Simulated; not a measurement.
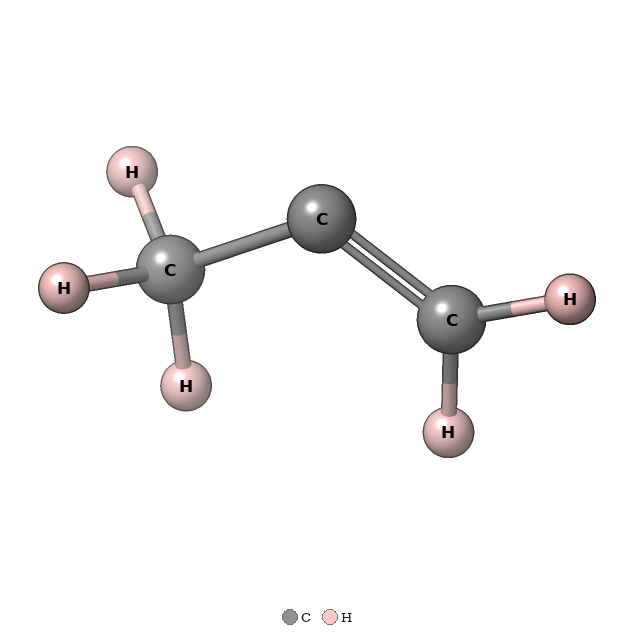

Depth is shown by fading: the farther an atom, the more it takes the colour of the background. The species has charge −1 and is a spin singlet. The geometry was computed by an optimisation with PBE0-D4/def2-TZVPD. No frequency run is at hand to confirm it as a minimum.

Which symmetry elements does this geometry have?

It has 1 mirror plane, so the point group is Cs. The group has 2 operations. The geometry is achiral, and symmetry allows a dipole moment.

The PBE0-D4/def2-TZVPD relaxation behind this (8 atoms in its input) took 36 s (wall time) on 2 threads of Arm Neoverse V1. The host was shared, so the time is rough. The program was a development build.
